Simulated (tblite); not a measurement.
# Geometry relaxation of C$_{3}$H$_{9}$GaO$_{2}$

System: C$_{3}$H$_{9}$GaO$_{2}$.
Method: GFN2-xTB geometry optimisation, gas phase (tblite 0.8.0).

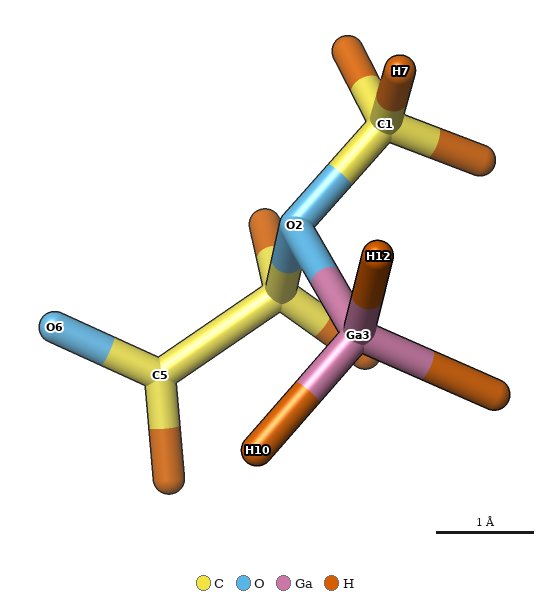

The input geometry (stick view, seen at a tilt; atoms are numbered from 1 in the order of the input). Sticks mark near contacts.

## Input file
```
{"job": {"xc": "GFN2-xTB", "basis": "xTB", "kind": "relax"}, "charge": 0, "multiplicity": 1}
C      0.884900     1.408900     0.490000
O      0.319100     0.110100     0.457700
Ga     1.165500    -0.845000    -0.913200
C     -1.078400     0.204100     0.220500
C     -1.754100    -1.104800     0.564400
O     -1.699300    -1.560300     1.684700
H      1.975600     1.368500     0.656400
H      0.471700     1.995700     1.351500
H      0.683700     1.970400    -0.451300
H      0.570700    -2.343300    -0.968500
H      0.874900    -0.107800    -2.324100
H      2.739600    -0.904600    -0.648200
H     -1.554200     0.966400     0.895100
H     -1.302900     0.481900    -0.826900
H     -2.301200    -1.632200    -0.209900
```

The first line tells a small driver script what to run in tblite; the rest is the geometry in Å.

Run on 1 CPU thread, shared host.

Command:
```bash
OMP_NUM_THREADS=1 python <driver script> task.json out
```

## Output
```
step      E/eV     max force
  0    -551.75815    2.468
  1    -551.90059    2.269
  2    -552.05477    0.969
  3    -552.10303    0.549
  4    -552.13871    0.443
  5    -552.15363    0.336
  6    -552.16350    0.229
  7    -552.16969    0.201
  8    -552.17382    0.176
  9    -552.17601    0.096
 10    -552.17772    0.100
 11    -552.17963    0.116
 12    -552.18172    0.141
 13    -552.18417    0.138
 14    -552.18744    0.151
 15    -552.19147    0.202
 16    -552.19519    0.174
 17    -552.19771    0.130
 18    -552.19926    0.124
 19    -552.20089    0.116
 20    -552.20370    0.193
 21    -552.20768    0.225
 22    -552.21176    0.177
 23    -552.21485    0.124
 24    -552.21681    0.092
 25    -552.21800    0.084
 26    -552.21911    0.122
 27    -552.22045    0.129
 28    -552.22219    0.150
 29    -552.22450    0.189
 30    -552.22688    0.182
 31    -552.22944    0.143
 32    -552.23137    0.099
 33    -552.23354    0.129
 34    -552.23498    0.109
 35    -552.23641    0.119
 36    -552.23768    0.157
 37    -552.23952    0.143
 38    -552.24181    0.183
 39    -552.24452    0.133
 40    -552.24601    0.350
 41    -552.24909    0.114
 42    -552.25259    0.184
 43    -552.25854    0.232
 44    -552.26280    0.196
 45    -552.26683    0.210
 46    -552.27420    0.302
 47    -552.28041    0.359
 48    -552.28960    0.283
 49    -552.29465    0.755
 50    -552.30422    0.523
 51    -552.31772    0.374
 52    -552.32862    0.369
 53    -552.34236    0.603
 54    -552.35195    0.561
 55    -552.36722    1.048
 56    -552.38547    0.551
 57    -552.39886    0.646
 58    -552.41010    0.562
 59    -552.41935    0.563
 60    -552.43809    0.421
 61    -552.45646    0.284
 62    -552.46764    0.533
 63    -552.47459    0.854
 64    -552.48781    0.253
 65    -552.50001    0.323
 66    -552.51291    0.507
 67    -552.53002    0.512
 68    -552.55085    0.499
 69    -552.57182    0.486
 70    -552.59182    0.373
 71    -552.60839    0.432
 72    -552.61982    0.248
 73    -552.62185    0.875
 74    -552.63572    0.265
 75    -552.64335    0.207
 76    -552.65458    0.212
 77    -552.66576    0.328
 78    -552.67552    0.341
 79    -552.68571    0.255
 80    -552.69555    0.321
 81    -552.70699    0.262
 82    -552.71713    0.274
 83    -552.72628    0.294
 84    -552.73539    0.201
 85    -552.74077    0.171
 86    -552.74391    0.140
 87    -552.74629    0.124
 88    -552.75045    0.139
 89    -552.75376    0.207
 90    -552.75831    0.220
 91    -552.76080    0.156
 92    -552.76230    0.098
 93    -552.76365    0.112
 94    -552.76540    0.107
 95    -552.76735    0.101
 96    -552.76895    0.098
 97    -552.77005    0.111
 98    -552.77128    0.162
 99    -552.77304    0.180
100    -552.77527    0.131
101    -552.77766    0.136
102    -552.77999    0.119
103    -552.78236    0.188
104    -552.78456    0.205
105    -552.78625    0.146
106    -552.78740    0.088
107    -552.78824    0.067
108    -552.78895    0.069
109    -552.78955    0.072
110    -552.79001    0.047
111    -552.79040    0.043
112    -552.79081    0.045
113    -552.79119    0.050
114    -552.79145    0.037
115    -552.79164    0.039
116    -552.79182    0.034
117    -552.79204    0.037
118    -552.79229    0.051
119    -552.79255    0.052
120    -552.79291    0.070
121    -552.79344    0.090
122    -552.79415    0.083
123    -552.79485    0.056
124    -552.79539    0.049
125    -552.79570    0.045
126    -552.79587    0.037
127    -552.79597    0.022
128    -552.79604    0.020
129    -552.79611    0.025
130    -552.79617    0.026
131    -552.79623    0.023
132    -552.79627    0.024
133    -552.79632    0.020
134    -552.79637    0.021
135    -552.79642    0.015
136    -552.79648    0.022
137    -552.79655    0.026
138    -552.79663    0.040
139    -552.79672    0.030
140    -552.79681    0.034
141    -552.79689    0.018
142    -552.79697    0.028
143    -552.79707    0.042
144    -552.79722    0.043
145    -552.79744    0.053
146    -552.79771    0.051
147    -552.79796    0.035
148    -552.79812    0.038
149    -552.79820    0.026
150    -552.79826    0.023
151    -552.79831    0.021
152    -552.79835    0.018
153    -552.79838    0.015
154    -552.79839    0.009
155    -552.79840    0.006
156    -552.79841    0.008
157    -552.79841    0.006
158    -552.79841    0.004
159    -552.79842    0.004
160    -552.79842    0.003
161    -552.79842    0.005
162    -552.79843    0.005
163    -552.79843    0.005
164    -552.79843    0.004
165    -552.79844    0.004
166    -552.79844    0.005
167    -552.79844    0.006
168    -552.79845    0.008
169    -552.79846    0.010
170    -552.79847    0.009
171    -552.79848    0.008
172    -552.79849    0.007
173    -552.79850    0.012
174    -552.79851    0.013
175    -552.79852    0.009
176    -552.79853    0.008
177    -552.79854    0.009
178    -552.79856    0.010
179    -552.79857    0.011
180    -552.79858    0.007
181    -552.79858    0.005
182    -552.79858    0.005
183    -552.79859    0.005
184    -552.79859    0.004
185    -552.79859    0.002
```

## Trajectory as extended XYZ (Å, eV, eV/Å), 12 frames, from step=0 to step=185
```
15
Properties=species:S:1:pos:R:3:forces:R:3 step=0 energy=-551.75815
C     0.8849    1.4089    0.4900    0.1000   1.0700   0.5120
O     0.3191    0.1101    0.4577   -0.5790   0.9640   0.5020
Ga    1.1655   -0.8450   -0.9132    1.0600  -1.5770  -1.5750
C    -1.0784    0.2041    0.2205   -0.7170   0.4790  -0.0910
C    -1.7541   -1.1048    0.5644    0.4110  -0.7560   1.7130
O    -1.6993   -1.5603    1.6847    0.0170   0.3630  -0.9540
H     1.9756    1.3685    0.6564   -0.3240  -0.3560  -0.2560
H     0.4717    1.9957    1.3515    0.0790  -0.3940  -0.5230
H     0.6837    1.9704   -0.4513    0.1440  -0.3000   0.4000
H     0.5707   -2.3433   -0.9685   -0.0990   0.5390   0.2240
H     0.8749   -0.1078   -2.3241   -0.1420   0.0740   0.5520
H     2.7396   -0.9046   -0.6482   -0.4290   0.2310   0.2060
H    -1.5542    0.9664    0.8951    0.4620  -0.3120  -0.3130
H    -1.3029    0.4819   -0.8269    0.2100  -0.0090   0.1410
H    -2.3012   -1.6322   -0.2099   -0.1940  -0.0150  -0.5390
15
Properties=species:S:1:pos:R:3:forces:R:3 step=16 energy=-552.19519
C     0.8879    1.4714    0.4992   -0.0330  -0.0410   0.0010
O     0.2819    0.1864    0.4178   -0.0330   0.1390  -0.0340
Ga    1.2380   -1.0094   -1.0309   -0.0360  -0.0350   0.0150
C    -1.1241    0.2331    0.2006    0.0400  -0.0360   0.0060
C    -1.6975   -1.1344    0.5740    0.0030   0.0230  -0.0440
O    -1.5659   -1.6361    1.6478    0.0700   0.0260  -0.0770
H     1.9581    1.2902    0.6331   -0.0800   0.0520  -0.0280
H     0.4868    2.0111    1.3643    0.0480   0.0150  -0.0500
H     0.7308    2.0544   -0.4206    0.0100  -0.1030   0.1400
H     0.4605   -2.3410   -0.9020    0.0010   0.0220   0.0240
H     0.8166   -0.0804   -2.2113   -0.0060   0.0040  -0.0890
H     2.7053   -0.8843   -0.5602   -0.0210  -0.0410   0.0340
H    -1.5611    0.9959    0.8621   -0.0360  -0.0520  -0.0360
H    -1.3567    0.4649   -0.8500    0.0840   0.0500   0.0770
H    -2.2652   -1.6137   -0.2458   -0.0100  -0.0240   0.0600
15
Properties=species:S:1:pos:R:3:forces:R:3 step=33 energy=-552.23354
C     0.8756    1.5258    0.5241    0.0120  -0.0050  -0.0370
O     0.2861    0.2399    0.4214   -0.0270   0.1200   0.0390
Ga    1.1689   -1.0577   -0.9802   -0.0120   0.0030  -0.0270
C    -1.1096    0.2488    0.1745    0.0510  -0.0200  -0.0290
C    -1.6069   -1.1483    0.5150   -0.0590   0.0500  -0.0080
O    -1.2528   -1.7353    1.4910   -0.0060  -0.0730  -0.0040
H     1.9486    1.3500    0.6220   -0.0090   0.0580  -0.0200
H     0.5021    2.0515    1.4102   -0.0120  -0.0550  -0.0390
H     0.6850    2.1232   -0.3758    0.0270  -0.0170   0.0530
H     0.3129   -2.3377   -0.8747    0.0270  -0.0280  -0.0030
H     0.8402   -0.1878   -2.2408   -0.0010   0.0520   0.0090
H     2.6169   -0.9774   -0.4621    0.0370  -0.0460   0.0390
H    -1.6152    0.9700    0.8355    0.0540  -0.0250  -0.0430
H    -1.3158    0.4961   -0.8762   -0.0310   0.0260   0.0030
H    -2.3402   -1.5531   -0.2058   -0.0510  -0.0390   0.0680
15
Properties=species:S:1:pos:R:3:forces:R:3 step=50 energy=-552.30422
C     0.8188    1.5852    0.5134    0.0470  -0.0180  -0.0900
O     0.3127    0.2642    0.3986   -0.1250   0.2480  -0.0430
Ga    1.2057   -1.1406   -0.9426   -0.0060  -0.0130  -0.0220
C    -1.0704    0.2339    0.1349   -0.0550  -0.0610   0.0780
C    -1.6021   -1.1137    0.5406   -0.0200  -0.2860   0.1980
O    -0.9829   -1.9085    1.1880   -0.2040   0.2720  -0.3970
H     1.9020    1.4941    0.5707    0.0440   0.0050   0.0860
H     0.4165    2.0574    1.4189    0.0990  -0.0410  -0.0530
H     0.5691    2.1987   -0.3625   -0.0130  -0.1200   0.0430
H     0.3680   -2.4261   -1.0711   -0.0320  -0.0290  -0.0740
H     0.9940   -0.1217   -2.1382    0.0560  -0.0640   0.0480
H     2.6077   -1.2359   -0.3074    0.0260   0.1080   0.0390
H    -1.5965    0.9680    0.7641   -0.0050   0.1140  -0.1230
H    -1.2977    0.4184   -0.9317    0.0750   0.0330   0.1530
H    -2.6495   -1.2656    0.2025    0.1140  -0.1500   0.1560
15
Properties=species:S:1:pos:R:3:forces:R:3 step=67 energy=-552.53002
C     0.8315    1.6439    0.4783    0.0030  -0.0570  -0.0690
O     0.2116    0.3733    0.3861    0.0520   0.1550   0.0760
Ga    1.0755   -1.2532   -0.7831    0.3730  -0.0390   0.0870
C    -1.1713    0.3151    0.1422    0.1020  -0.0110   0.0630
C    -1.5539   -1.0994    0.4945    0.2780  -0.2340   0.0990
O    -0.6921   -1.9453    0.5720   -0.3560   0.3660  -0.0320
H     1.9062    1.4295    0.5082   -0.1890   0.0530   0.0440
H     0.5155    2.1522    1.3999    0.0330  -0.0340  -0.1420
H     0.6272    2.2693   -0.3982   -0.0540  -0.0570   0.0640
H     0.4507   -2.5471   -1.3461    0.0200  -0.2460  -0.1110
H     1.1667   -0.2137   -1.9793   -0.0650   0.0180   0.0140
H     2.3737   -1.2756    0.0933   -0.2820  -0.0700  -0.0440
H    -1.7370    1.0659    0.7008    0.0140   0.0330   0.0700
H    -1.3813    0.4004   -0.9372   -0.0880   0.2120  -0.0190
H    -2.6274   -1.3074    0.6466    0.1620  -0.0890  -0.0990
15
Properties=species:S:1:pos:R:3:forces:R:3 step=84 energy=-552.73539
C     0.7913    1.7614    0.4276   -0.0060  -0.0310  -0.0080
O     0.2780    0.4450    0.3989   -0.0080   0.0890   0.0630
Ga    1.0694   -1.4746   -0.7622    0.0050  -0.0860  -0.1820
C    -1.1126    0.3845    0.2718    0.0250   0.0270  -0.0070
C    -1.4818   -1.0674    0.3336    0.1140  -0.0990  -0.0690
O    -0.6247   -1.9288    0.3352   -0.1700   0.0810  -0.0230
H     1.8759    1.6588    0.4856   -0.1200   0.0510  -0.0260
H     0.4072    2.2908    1.3105    0.0920  -0.0220  -0.0550
H     0.5108    2.3173   -0.4776    0.1000  -0.0800   0.0710
H     0.6358   -2.8477   -1.4337    0.0560   0.0680   0.0730
H     1.0503   -0.3987   -1.9186    0.0050  -0.0970   0.0870
H     2.1903   -1.5522    0.2751    0.0730   0.0690   0.0000
H    -1.6068    0.9615    1.0656   -0.0800  -0.0540   0.0850
H    -1.4387    0.7887   -0.7006   -0.1000   0.0020  -0.0200
H    -2.5489   -1.3307    0.3668    0.0150   0.0820   0.0100
15
Properties=species:S:1:pos:R:3:forces:R:3 step=100 energy=-552.77527
C     0.7996    1.7554    0.4077    0.0560  -0.0180  -0.0220
O     0.2490    0.4551    0.4345   -0.0380   0.0550   0.0700
Ga    1.0951   -1.5189   -0.7640    0.0140   0.0100  -0.0200
C    -1.1429    0.4037    0.3467   -0.0090   0.0060  -0.0330
C    -1.5158   -1.0435    0.2513   -0.0220   0.0490   0.0090
O    -0.6844   -1.9234    0.2472    0.1020  -0.0820  -0.0110
H     1.8745    1.6075    0.4743    0.0570   0.0490  -0.0370
H     0.4565    2.3583    1.2576   -0.0440  -0.1200  -0.0040
H     0.5560    2.2755   -0.5258    0.0120  -0.0530   0.0140
H     0.7972   -2.9472   -1.3555    0.0130   0.0300   0.0230
H     0.9802   -0.4746   -1.9241   -0.0560   0.0060   0.0140
H     2.2661   -1.4367    0.2285   -0.0400   0.0400   0.0370
H    -1.6327    0.8477    1.2306    0.0580  -0.0090   0.0010
H    -1.5151    0.9296   -0.5473   -0.0410   0.0050  -0.0280
H    -2.5877   -1.2807    0.2165   -0.0610   0.0330  -0.0140
15
Properties=species:S:1:pos:R:3:forces:R:3 step=117 energy=-552.79204
C     0.8307    1.7029    0.3963    0.0040   0.0010   0.0080
O     0.2444    0.4206    0.4398   -0.0020   0.0120   0.0080
Ga    1.0859   -1.4634   -0.7431   -0.0110  -0.0150   0.0020
C    -1.1482    0.3994    0.3603    0.0140  -0.0050  -0.0020
C    -1.5387   -1.0389    0.2093    0.0070   0.0050   0.0360
O    -0.7180   -1.9299    0.2302    0.0180  -0.0170  -0.0140
H     1.9054    1.5377    0.4507   -0.0060   0.0080  -0.0060
H     0.4969    2.3042    1.2488    0.0160   0.0090   0.0000
H     0.5905    2.2180   -0.5401   -0.0020  -0.0070   0.0170
H     0.9119   -2.9308   -1.2660    0.0150  -0.0140   0.0030
H     0.8263   -0.4855   -1.9372   -0.0170   0.0130   0.0080
H     2.2592   -1.2488    0.2296   -0.0070  -0.0020  -0.0150
H    -1.6098    0.8022    1.2778   -0.0140   0.0140  -0.0080
H    -1.5276    0.9750   -0.4992   -0.0050  -0.0100  -0.0150
H    -2.6133   -1.2547    0.1208   -0.0080   0.0090  -0.0220
15
Properties=species:S:1:pos:R:3:forces:R:3 step=134 energy=-552.79637
C     0.8409    1.6975    0.4214    0.0010   0.0050   0.0000
O     0.2484    0.4183    0.4864   -0.0080   0.0060  -0.0130
Ga    1.0684   -1.4601   -0.7339   -0.0070  -0.0050  -0.0110
C    -1.1396    0.3973    0.3491   -0.0010  -0.0030   0.0010
C    -1.5296   -1.0416    0.2037   -0.0040   0.0170   0.0000
O    -0.7152   -1.9373    0.2560    0.0160  -0.0140   0.0000
H     1.9160    1.5280    0.4378    0.0000  -0.0020   0.0050
H     0.5427    2.3055    1.2823   -0.0110  -0.0080   0.0030
H     0.5707    2.2102   -0.5073    0.0090   0.0070   0.0000
H     0.9308   -2.9386   -1.2360    0.0070  -0.0030   0.0060
H     0.7011   -0.4951   -1.9133   -0.0030  -0.0030   0.0050
H     2.2855   -1.1989    0.1711   -0.0030   0.0010  -0.0060
H    -1.6428    0.8257    1.2319   -0.0040   0.0030   0.0030
H    -1.4804    0.9482   -0.5433    0.0120  -0.0020   0.0020
H    -2.6013   -1.2510    0.0723   -0.0060   0.0010   0.0050
15
Properties=species:S:1:pos:R:3:forces:R:3 step=151 energy=-552.79831
C     0.8436    1.7105    0.4554    0.0000  -0.0040  -0.0030
O     0.2618    0.4253    0.4498   -0.0060  -0.0090   0.0110
Ga    1.0530   -1.4771   -0.7530   -0.0050  -0.0160   0.0030
C    -1.1266    0.4026    0.3156   -0.0010  -0.0090  -0.0020
C    -1.5178   -1.0396    0.2094   -0.0070   0.0180   0.0070
O    -0.7042   -1.9345    0.2876    0.0130  -0.0100  -0.0050
H     1.9182    1.5495    0.5152    0.0030   0.0020   0.0010
H     0.4999    2.2840    1.3233    0.0000  -0.0010   0.0010
H     0.6101    2.2539   -0.4654   -0.0030   0.0110  -0.0030
H     0.9306   -2.9769   -1.1963    0.0030   0.0120   0.0070
H     0.6075   -0.5574   -1.9391    0.0030  -0.0020  -0.0100
H     2.3038   -1.1656    0.0889   -0.0040   0.0010  -0.0040
H    -1.6275    0.8545    1.1882    0.0000  -0.0020   0.0000
H    -1.4664    0.9315   -0.5904   -0.0020  -0.0010   0.0000
H    -2.5904   -1.2527    0.0888    0.0070   0.0100  -0.0030
15
Properties=species:S:1:pos:R:3:forces:R:3 step=168 energy=-552.79845
C     0.8440    1.7118    0.4588   -0.0010  -0.0010  -0.0010
O     0.2633    0.4259    0.4469    0.0010  -0.0010   0.0010
Ga    1.0502   -1.4806   -0.7530   -0.0010   0.0030  -0.0060
C    -1.1252    0.4032    0.3147    0.0040   0.0010   0.0000
C    -1.5165   -1.0380    0.2058   -0.0010   0.0060   0.0040
O    -0.7045   -1.9342    0.2897    0.0050  -0.0060  -0.0010
H     1.9190    1.5525    0.5173   -0.0020  -0.0010  -0.0020
H     0.5003    2.2802    1.3300    0.0000  -0.0030   0.0020
H     0.6088    2.2608   -0.4585   -0.0020   0.0030   0.0000
H     0.9322   -2.9832   -1.1825    0.0000   0.0000   0.0010
H     0.5980   -0.5712   -1.9454    0.0000  -0.0030   0.0000
H     2.3063   -1.1571    0.0754    0.0020   0.0000   0.0050
H    -1.6249    0.8515    1.1899    0.0000   0.0020   0.0000
H    -1.4669    0.9352   -0.5886   -0.0020   0.0010  -0.0020
H    -2.5883   -1.2488    0.0777   -0.0050   0.0000  -0.0010
15
Properties=species:S:1:pos:R:3:forces:R:3 step=185 energy=-552.79859
C     0.8429    1.7153    0.4634    0.0010  -0.0010   0.0000
O     0.2647    0.4289    0.4284    0.0000  -0.0010  -0.0010
Ga    1.0509   -1.4863   -0.7532    0.0000  -0.0010  -0.0010
C    -1.1246    0.4060    0.3055    0.0000   0.0000   0.0010
C    -1.5163   -1.0356    0.2041    0.0000   0.0000  -0.0010
O    -0.7047   -1.9318    0.2929   -0.0010   0.0010  -0.0010
H     1.9189    1.5568    0.5002    0.0010   0.0000   0.0000
H     0.5128    2.2600    1.3548    0.0000   0.0010   0.0000
H     0.5913    2.2873   -0.4353    0.0000   0.0010   0.0010
H     0.9359   -2.9938   -1.1668    0.0000   0.0010   0.0000
H     0.5977   -0.5907   -1.9546    0.0000  -0.0010   0.0010
H     2.3053   -1.1545    0.0753    0.0000   0.0000   0.0000
H    -1.6181    0.8565    1.1832   -0.0010   0.0000   0.0000
H    -1.4727    0.9363   -0.5964    0.0000  -0.0010   0.0000
H    -2.5884   -1.2463    0.0766    0.0010  -0.0010   0.0010
```

## Summary

```csv
quantity,value
outcome,converged
total energy,−552.7986 eV
wall time,1.1 s
peak memory,0.18 GiB
```

Hardware used: one thread of Intel Xeon at 2.8 GHz. The machine was shared with other jobs.
